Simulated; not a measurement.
# Run report: C3H8N, geometry relaxation (part 1 of 2)

- system: C3H8N, multiplicity 2
- method: UKS r2SCAN-D4/6-31G*

The input holds or restrains some coordinates. It belongs to a series of runs on one base structure; here: pulled along the bonds that form and break, towards end B. Figures and captions count atoms from 1; the log counts them from 0 in places.

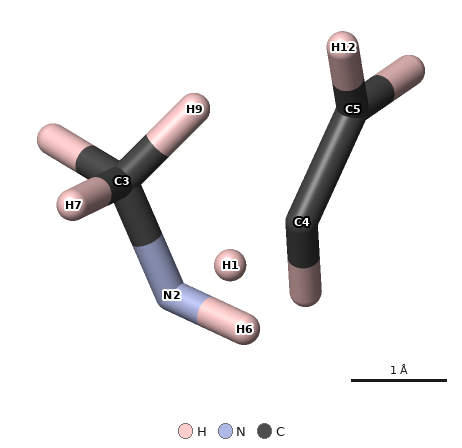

Fig. 1: The starting structure (stick view, seen at a tilt; atoms are numbered from 1 in the order of the input). Bond lengths as drawn: C–C 1.30 Å, C–H 1.07 to 1.10 Å, C–N 1.43 Å and H–N 1.02 Å.

### Results in brief

```csv
quantity,value
outcome,converged under the restraints of the input
total energy,−4725.4112 eV
mean-field energy,−4725.3688 eV
⟨S²⟩,0.755
"largest force (length of the vector) at the end, held atoms and coordinates included",0.327 eV/Å
hardware,"2 threads of Arm Neoverse N1, 16 GiB of memory available, shared host"
wall time,62 s (CPU time 2 min)
peak memory,0.2 GiB
```

### Input
```yaml
crystal:
  periodic: [false, false, false]
  atoms:
    - { symbol: H, position_ang: [-0.6298, -0.6037, -0.1133] }
    - { symbol: "N", position_ang: [0.0575, -1.2787, 0.8212] }
    - { symbol: C, position_ang: [0.8653, -0.3464, 1.5461] }
    - { symbol: C, position_ang: [-1.1621, 0.161, -1.1467] }
    - { symbol: C, position_ang: [-0.4978, 1.189, -1.5972] }
    - { symbol: H, position_ang: [0.6506, -1.8908, 0.2631] }
    - { symbol: H, position_ang: [1.4196, -0.8894, 2.3209] }
    - { symbol: H, position_ang: [0.2144, 0.3794, 2.0342] }
    - { symbol: H, position_ang: [1.606, 0.1906, 0.934] }
    - { symbol: H, position_ang: [-2.1179, -0.2082, -1.466] }
    - { symbol: H, position_ang: [-0.8697, 1.8223, -2.3964] }
    - { symbol: H, position_ang: [0.4638, 1.475, -1.1999] }
magnetization:
  spin_polarized: true
  initial_magnetization: 1
basis:
  gaussian: { orbitals: "6-31G*" }
hamiltonian:
  xc: r2scan
  dispersion: d4
relax:
  f_tol: 0.15
  max_steps: 25
  restrain:
    - { distance: [0, 3], at: 1.07, k: 30.0 }
    - { distance: [1, 0], at: 2.32, k: 30.0 }
```

Run as:
```bash
dft run input.yaml --threads 2 --pin off --max-ram 3072MiB --backend cpu --events-out ev --progress --plain --runs-dir out
```

### Log
```
The last accepted step is kept in [file] (removed where the run ends without a failure and the disk answers)
Engine: dft, aarch64-unknown-linux-gnu
Functional definition: r2SCAN
  parameter k0 = 0.174
  parameter k1 = 0.065
  parameter a1 = 4.9479
  exchange = r2scan_x(k0 = k0, k1 = k1, a1 = a1)
  correlation = r2scan_c
1037 factors; their error is unknown
mean field evaluation 1: about -4717.0655 eV, gradient 4.0e1 eV
mean field evaluation 2: about -4713.0572 eV, gradient 4.9e1 eV
mean field evaluation 4: about -4724.6152 eV, gradient 3.3e0 eV
mean field evaluation 8: about -4724.6732 eV, gradient 1.6e-1 eV
mean field evaluation 16: about -4724.5993 eV, gradient 2.5e-3 eV
mean field -4724.59927343 eV, -173.6258208502 hartree, gradient 3.2e-5 eV, S^2 0.762458; 0 other end points of the search recorded, 0 dependent functions left out
the calculation of the forces begins
reference -4724.59928088 eV, -173.6258211240 hartree; 17, 16 occupied and 59, 60 virtual orbitals, 1037 factors
relax step   1: F+E_penalty+E_count = -4724.64339732 eV  Δ(F+E_penalty+E_count) = +0.000e0 eV  max|allowed force component| = 1.789e0 eV/Å  E_restraint = 15.89320200 eV  max|allowed force component, restraints' pulls added| = 2.833e1 eV/Å  Δτ_max = 0.0000 Å  (40 SCF iters, accepted)
  distance H 0 - C 3 = 1.3914 Å
  distance N 1 - H 0 = 1.3421 Å
these checks for a lower state are left out or cut short: starts, cluster_reference, orbital_swaps, neighbouring_geometries, increment
1037 factors; their error is unknown
mean field evaluation 32: about -4725.0402 eV, gradient 2.6e-5 eV
mean field -4725.04020885 eV, -173.6420249279 hartree, gradient 2.6e-5 eV, S^2 0.756069; 0 other end points of the search recorded, 0 dependent functions left out
the calculation of the forces begins
reference -4725.04021631 eV, -173.6420252022 hartree; 17, 16 occupied and 59, 60 virtual orbitals, 1037 factors
relax step   2: F+E_penalty+E_count = -4725.08452769 eV  Δ(F+E_penalty+E_count) = -4.411e-1 eV  max|allowed force component| = 1.801e0 eV/Å  E_restraint = 6.27231669 eV  max|allowed force component, restraints' pulls added| = 1.721e1 eV/Å  Δτ_max = 0.1949 Å  (45 SCF iters, accepted)
  distance H 0 - C 3 = 1.1805 Å
  distance N 1 - H 0 = 1.6829 Å
these checks for a lower state are left out or cut short: starts, cluster_reference, orbital_swaps, neighbouring_geometries, increment
1037 factors; their error is unknown
mean field -4724.93438561 eV, -173.6381359956 hartree, gradient 1.8e-5 eV, S^2 0.754934; 0 other end points of the search recorded, 0 dependent functions left out
the calculation of the forces begins
reference -4724.93439310 eV, -173.6381362709 hartree; 17, 16 occupied and 59, 60 virtual orbitals, 1037 factors
relax step   3: F+E_penalty+E_count = -4724.97813357 eV  Δ(F+E_penalty+E_count) = +1.064e-1 eV  max|allowed force component| = 3.348e0 eV/Å  E_restraint = 1.07038122 eV  max|allowed force component, restraints' pulls added| = 4.597e0 eV/Å  Δτ_max = 0.1937 Å  (45 SCF iters, accepted)
  distance H 0 - C 3 = 0.9932 Å
  distance N 1 - H 0 = 2.0642 Å
these checks for a lower state are left out or cut short: starts, cluster_reference, orbital_swaps, neighbouring_geometries, increment
1037 factors; their error is unknown
mean field -4725.22596853 eV, -173.6488514701 hartree, gradient 1.8e-5 eV, S^2 0.755032; 0 other end points of the search recorded, 0 dependent functions left out
the calculation of the forces begins
reference -4725.22597609 eV, -173.6488517483 hartree; 17, 16 occupied and 59, 60 virtual orbitals, 1037 factors
relax step   4: F+E_penalty+E_count = -4725.26846396 eV  Δ(F+E_penalty+E_count) = -2.903e-1 eV  max|allowed force component| = 6.938e-1 eV/Å  E_restraint = 0.01856911 eV  max|allowed force component, restraints' pulls added| = 6.316e-1 eV/Å  Δτ_max = 0.1955 Å  (44 SCF iters, accepted)
  distance H 0 - C 3 = 1.0692 Å
  distance N 1 - H 0 = 2.2848 Å
these checks for a lower state are left out or cut short: starts, cluster_reference, orbital_swaps, neighbouring_geometries, increment
1037 factors; their error is unknown
mean field -4725.33239613 eV, -173.6527626125 hartree, gradient 1.5e-5 eV, S^2 0.755120; 0 other end points of the search recorded, 0 dependent functions left out
the calculation of the forces begins
reference -4725.33240378 eV, -173.6527628935 hartree; 17, 16 occupied and 59, 60 virtual orbitals, 1037 factors
relax step   5: F+E_penalty+E_count = -4725.37454181 eV  Δ(F+E_penalty+E_count) = -1.061e-1 eV  max|allowed force component| = 3.655e-1 eV/Å  E_restraint = 0.00963600 eV  max|allowed force component, restraints' pulls added| = 6.194e-1 eV/Å  Δτ_max = 0.1941 Å  (47 SCF iters, accepted)
  distance H 0 - C 3 = 1.0929 Å
  distance N 1 - H 0 = 2.3308 Å
these checks for a lower state are left out or cut short: starts, cluster_reference, orbital_swaps, neighbouring_geometries, increment
1037 factors; their error is unknown
mean field evaluation 64: about -4725.3468 eV, gradient 5.2e-5 eV
mean field -4725.34680836 eV, -173.6532922521 hartree, gradient 5.2e-5 eV, S^2 0.755121; 0 other end points of the search recorded, 0 dependent functions left out
the calculation of the forces begins
reference -4725.34681605 eV, -173.6532925348 hartree; 17, 16 occupied and 59, 60 virtual orbitals, 1037 factors
relax step   6: F+E_penalty+E_count = -4725.38872915 eV  Δ(F+E_penalty+E_count) = -1.419e-2 eV  max|allowed force component| = 3.715e-1 eV/Å  E_restraint = 0.00629704 eV  max|allowed force component, restraints' pulls added| = 5.053e-1 eV/Å  Δτ_max = 0.1212 Å  (39 SCF iters, accepted)
  distance H 0 - C 3 = 1.0898 Å
  distance N 1 - H 0 = 2.3146 Å
these checks for a lower state are left out or cut short: starts, cluster_reference, orbital_swaps, neighbouring_geometries, increment
1037 factors; their error is unknown
mean field -4725.35440750 eV, -173.6535715152 hartree, gradient 2.5e-5 eV, S^2 0.755110; 0 other end points of the search recorded, 0 dependent functions left out
the calculation of the forces begins
reference -4725.35441522 eV, -173.6535717990 hartree; 17, 16 occupied and 59, 60 virtual orbitals, 1037 factors
relax step   7: F+E_penalty+E_count = -4725.39655527 eV  Δ(F+E_penalty+E_count) = -7.826e-3 eV  max|allowed force component| = 4.470e-1 eV/Å  E_restraint = 0.00390948 eV  max|allowed force component, restraints' pulls added| = 4.020e-1 eV/Å  Δτ_max = 0.1836 Å  (44 SCF iters, accepted)
  distance H 0 - C 3 = 1.0820 Å
  distance N 1 - H 0 = 2.3308 Å
these checks for a lower state are left out or cut short: starts, cluster_reference, orbital_swaps, neighbouring_geometries, increment
1037 factors; their error is unknown
mean field -4725.31752516 eV, -173.6522161145 hartree, gradient 1.4e-5 eV, S^2 0.755071; 0 other end points of the search recorded, 0 dependent functions left out
the calculation of the forces begins
reference -4725.31753293 eV, -173.6522163998 hartree; 17, 16 occupied and 59, 60 virtual orbitals, 1037 factors
relax step   8: F+E_penalty+E_count = -4725.35960803 eV  Δ(F+E_penalty+E_count) = +3.695e-2 eV  max|allowed force component| = 4.600e-1 eV/Å  E_restraint = 0.00199785 eV  max|allowed force component, restraints' pulls added| = 2.541e-1 eV/Å  Δτ_max = 0.2000 Å  (42 SCF iters, rejected (line search))
  distance H 0 - C 3 = 1.0815 Å
  distance N 1 - H 0 = 2.3187 Å
these checks for a lower state are left out or cut short: starts, cluster_reference, orbital_swaps, neighbouring_geometries, increment
1037 factors; their error is unknown
mean field -4725.36876625 eV, -173.6540991895 hartree, gradient 5.3e-5 eV, S^2 0.755096; 0 other end points of the search recorded, 0 dependent functions left out
the calculation of the forces begins
reference -4725.36877396 eV, -173.6540994732 hartree; 17, 16 occupied and 59, 60 virtual orbitals, 1037 factors
relax step   9: F+E_penalty+E_count = -4725.41120671 eV  Δ(F+E_penalty+E_count) = -1.465e-2 eV  max|allowed force component| = 2.608e-1 eV/Å  E_restraint = 0.00232956 eV  max|allowed force component, restraints' pulls added| = 1.074e-1 eV/Å  Δτ_max = 0.1000 Å  (42 SCF iters, accepted)
  distance H 0 - C 3 = 1.0819 Å
  distance N 1 - H 0 = 2.3237 Å
1037 factors; their error is unknown
mean field evaluation 96: about -4725.4427 eV, gradient 3.8e-1 eV
```

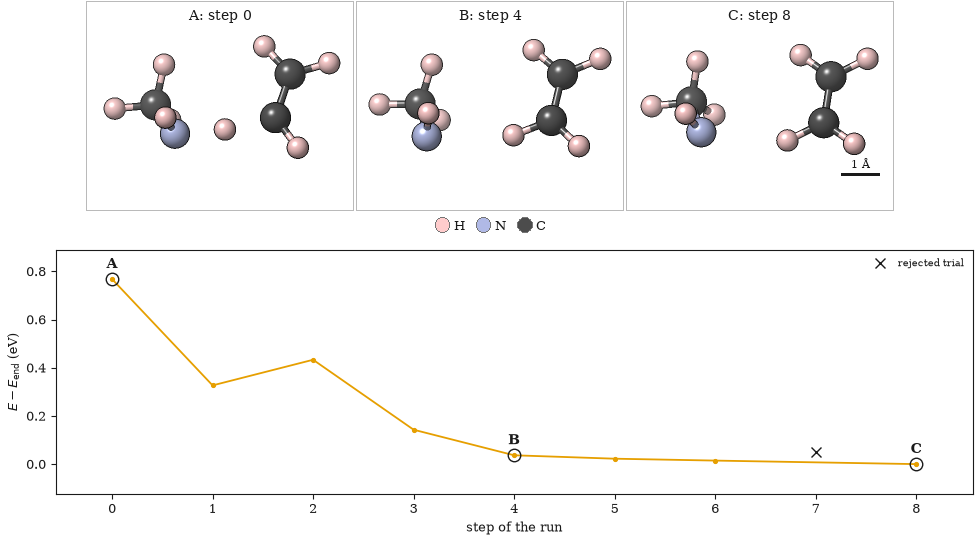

Fig. 2: Frames of the restrained relaxation (ball-and-stick view, seen at a tilt) above the curves, on which the letters mark them (the first geometry is step 0 here and step 1 in the log).

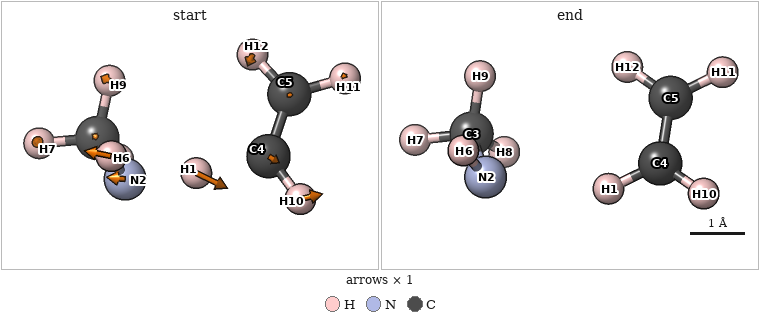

Fig. 3: Before (left) and after (right) the restrained relaxation, at one scale (ball-and-stick view, seen at a tilt). The orange arrows give the displacements, at true length. Over 8 geometry steps the energy falls by 0.768 eV. The largest force component goes from 1.8 to 0.26 eV/Å. The line search rejected the trial step at point 7 (counted from 0) and went back. The atom that moves furthest after the best rigid fit is H1 (0.67 Å). By element the largest moves are H 0.67 Å, N 0.38 Å, C 0.26 Å. Among the contacts that change: H1–C4 1.391 → 1.082 Å, C4–C5 1.304 → 1.333 Å, C4–H10 1.073 → 1.090 Å, N2–H6 1.019 → 1.034 Å. New bonds form: H1–C4 (1.39 → 1.08 Å). Among the angles that change: C5–C4–H10 128.5° → 121.1°, C3–N2–H6 109.9° → 106.3°. (Atoms are counted from 1 in the order of the input.)
